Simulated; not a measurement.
# CO···CH$_{3}$I (SMILES [C-]#[O+].CI): what the fields show

```xyz
7

C     0.1511   -0.0647   -2.4364
O    -0.4732    0.0642   -3.3611
C     0.2838   -0.0446    1.2135
I    -1.7449    0.3684    0.7187
H     0.6662    0.8060    1.7692
H     0.2979   -0.9468    1.8171
H     0.8193   -0.1824    0.2790
```

Geometry: PBE0-D4/def2-TZVP; core potentials replace the inner electrons of I.

Method: RKS PBE0-D4/def2-TZVPPD.

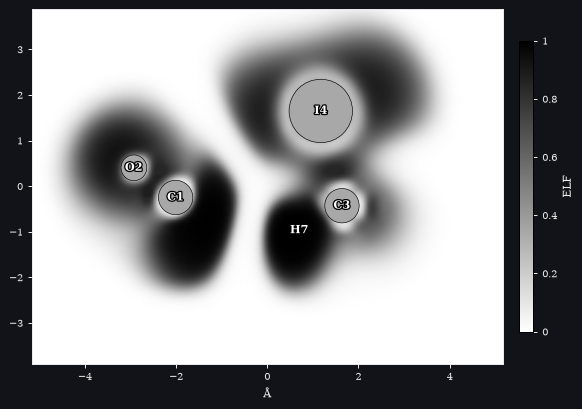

Figure 1. Electron localisation function on the plane of atoms I4, C3 and H7. Grey discs cover the atomic cores.

Read the bonding off the picture.

Answer.
- Atoms in the plane: C, O, I and H.
- C1···H7 (2.80 Å): the ELF dips to about 0 between them; a weak contact between the two molecules.
- C–O (1.12 Å): the ELF peaks at about 0.85 between the atoms (a short, multiple covalent bond).
- C–I (2.13 Å): the ELF peaks at about 0.85 in the valence shell of C, 0.7 Å from its nucleus, and is about 0.65 at the midpoint.
- C–H (1.09 Å): the ELF climbs to about 1 towards the hydrogen, as it does in any bond to H; an ordinary covalent bond to hydrogen.
- The ELF also peaks beside O2 and I4, away from the bonds: lone-pair regions.

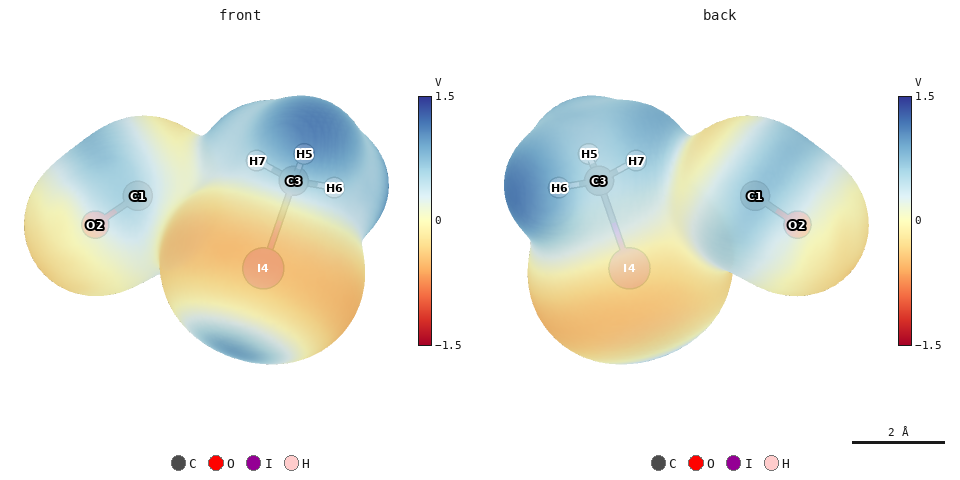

Figure 2. The molecular electrostatic potential painted on the density surface at 0.002 e/bohr³, seen from the front and from behind; red is negative and blue positive.

Which sites attract a positive test charge, and which a negative one?

Answer. A positive charge is drawn to the negative regions and a negative charge to the positive ones. The most negative region (about −0.5 V) lies over I4, the most positive (about +1.2 V) over H5 and H6. I4 shows a σ-hole: about +0.9 V at the tip opposite its bond, against about −0.4 V on its flanks.

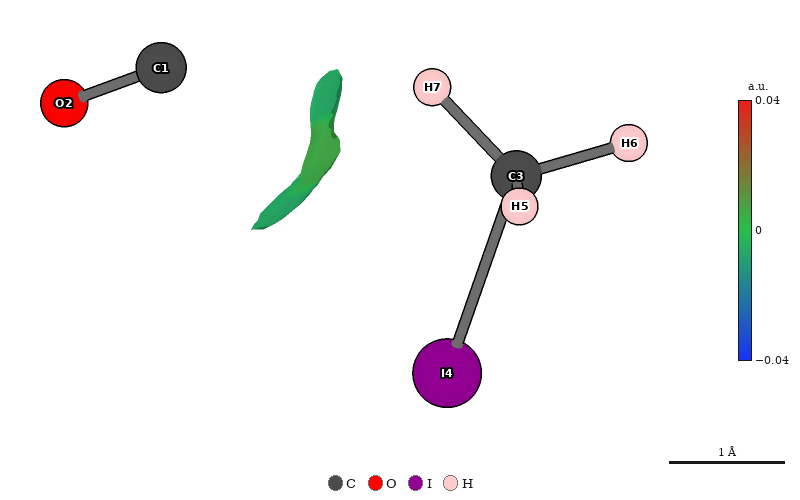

Figure 3. Non-covalent interaction (NCI) plot: the surface where the reduced density gradient is 0.4, for densities under 0.05 a.u., coloured by sign(λ₂)ρ; seen at a tilt.

Which non-covalent interactions does the plot reveal?

Answer. Between C1 on one side and I4 on the other: a weak contact (green).

The PBE0-D4/def2-TZVPPD run behind this (7 atoms in its input) took 2.3 s of wall time on 4 threads of Intel Xeon Platinum 8488C. Launch command: `dft run in.yaml --threads 4 --pin off --events-out ev --progress --plain --max-ram 9574MiB`. The host was shared, and the program was a development build.
